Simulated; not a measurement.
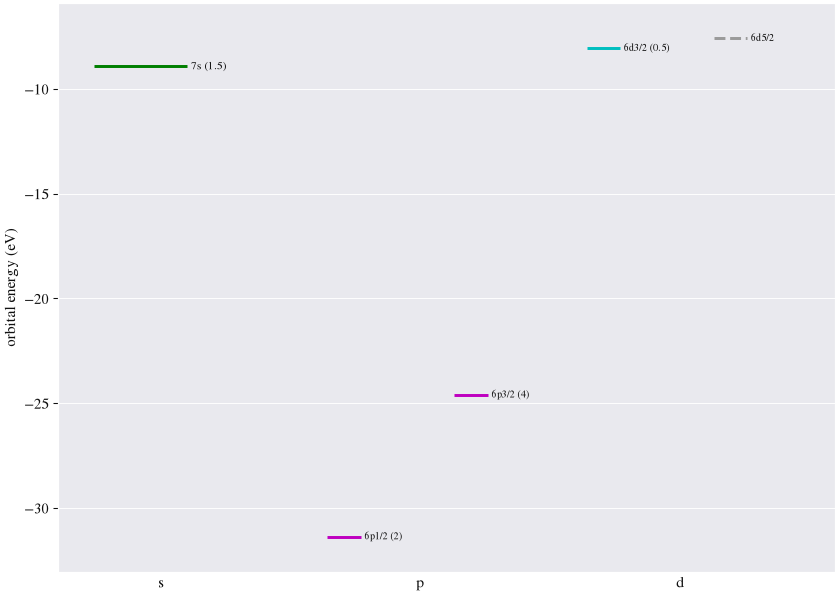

**Figure 1.** The outer levels are drawn (occupations in brackets, the lower j at the left of each column, empty levels dashed). The highest occupied level is 6d3/2 at −8.06 eV. From the top down the occupied levels run 6d3/2 (−8.06 eV), 7s (−8.93 eV), 6p3/2 (−24.6 eV), 6p1/2 (−31.4 eV). The lowest empty level drawn is 6d5/2 at −7.59 eV. Spin-orbit splittings: 6d 0.474 eV, 6p 6.77 eV.

## Atomic calculation for Ac⁺

Ac⁺ (Z = 89, 88 electrons) in the configuration [Rn] 6d0.5 7s1.5 (6d3/2: 0.5). Computed at this level: Dirac Kohn-Sham, PBE, spin-unpolarised, spherical densities, finite nucleus (the in-house radial solver).

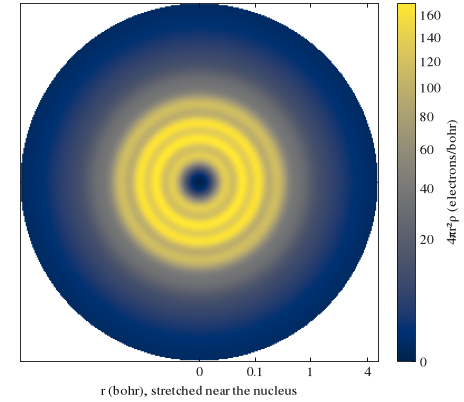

**Figure 2.** The radial density 4πr²ρ as a disc about the nucleus, with the radius drawn as r to the power 0.3. There are 4 maxima, at r = 0.00935, 0.0441, 0.123 and 0.308 bohr, parted by minima at 0.0189, 0.0779 and 0.220 bohr, inside which lie 2.1, 10.9 and 30.2 electrons. The configuration has 7 principal shells, so not every shell has a maximum of its own.

These pictures come from the run below.

**Input**
```
Z 89
configuration [Rn] 6d0.5 7s1.5
relativity Dirac
functional pbe,pbe
spin unpolarised
j_filling energy
nucleus finite rms 5.6697 fm
c 137.035999084
```

Energies in input and log are in hartree, lengths in bohr (the nuclear radius in fm).

**The program's output**
```
1s1/2   1   2.0000       -3923.47918947
2s1/2   1   2.0000        -723.79059166
2p1/2   1   2.0000        -697.74136588
2p3/2   1   4.0000        -578.32577273
3s1/2   1   2.0000        -180.63082149
3p1/2   1   2.0000        -168.67320316
3p3/2   1   4.0000        -141.40723869
3d3/2   1   4.0000        -122.02760015
3d5/2   1   6.0000        -116.40137602
4s1/2   1   2.0000         -45.04358390
4p1/2   1   2.0000         -39.68840324
4p3/2   1   4.0000         -32.70439655
4d3/2   1   4.0000         -24.05122444
4d5/2   1   6.0000         -22.75617847
4f5/2   1   6.0000         -11.41819826
4f7/2   1   8.0000         -11.09203428
5s1/2   1   2.0000          -9.83444046
5p1/2   1   2.0000          -7.81592296
5p3/2   1   4.0000          -6.25000684
5d3/2   1   4.0000          -3.29818764
5d5/2   1   6.0000          -3.07139475
6s1/2   1   2.0000          -1.71357439
6p1/2   1   2.0000          -1.15286337
6p3/2   1   4.0000          -0.90416777
6d3/2   1   0.5000          -0.29628706
6d5/2   1   0.0000          -0.27885317
7s1/2   1   1.5000          -0.32811074
Etot -25773.26004800015
Ekin 31001.766795783733
Encl -65990.97452044446
Eh 9666.126019784573
Exc -450.1783431239918
err 9.84172058603326e-09
it 15
```

**Slater integrals of the outer shells (hartree)**

| integral | value |
| --- | --- |
| F0(6d3/2,6d3/2) | 0.2929 |
| F2(6d3/2,6d3/2) | 0.1540 |
| F4(6d3/2,6d3/2) | 0.1020 |
| F0(6d3/2,7s1/2) | 0.2493 |
| G2(6d3/2,7s1/2) | 0.0944 |
| F0(6d3/2,6p3/2) | 0.3430 |
| F2(6d3/2,6p3/2) | 0.1621 |
| G1(6d3/2,6p3/2) | 0.1795 |
| G3(6d3/2,6p3/2) | 0.1119 |
| F0(6d3/2,6p1/2) | 0.3524 |
| F2(6d3/2,6p1/2) | 0.1517 |
| G1(6d3/2,6p1/2) | 0.1429 |
| G3(6d3/2,6p1/2) | 0.0906 |
| F0(6d3/2,6d5/2) | 0.2867 |
| F2(6d3/2,6d5/2) | 0.1505 |
| F4(6d3/2,6d5/2) | 0.0996 |
| G0(6d3/2,6d5/2) | 0.2857 |
| G2(6d3/2,6d5/2) | 0.1503 |
| G4(6d3/2,6d5/2) | 0.0995 |
| F0(7s1/2,7s1/2) | 0.2259 |

**Summary**

| quantity | value |
| --- | --- |
| outcome | converged |
| total energy | −25773.2600 hartree |
| kinetic energy | 31001.7668 hartree |
| electron–nucleus energy | −65990.9745 hartree |
| Hartree energy | 9666.1260 hartree |
| exchange–correlation energy | −450.178343 hartree |
| radius at density 0.001 e/bohr³ | 5.04 bohr |
| SCF iterations | 15 |
| hardware | 1 CPU thread, shared host |

The run behind this took 0.19 s of wall time on one thread (processor not recorded).
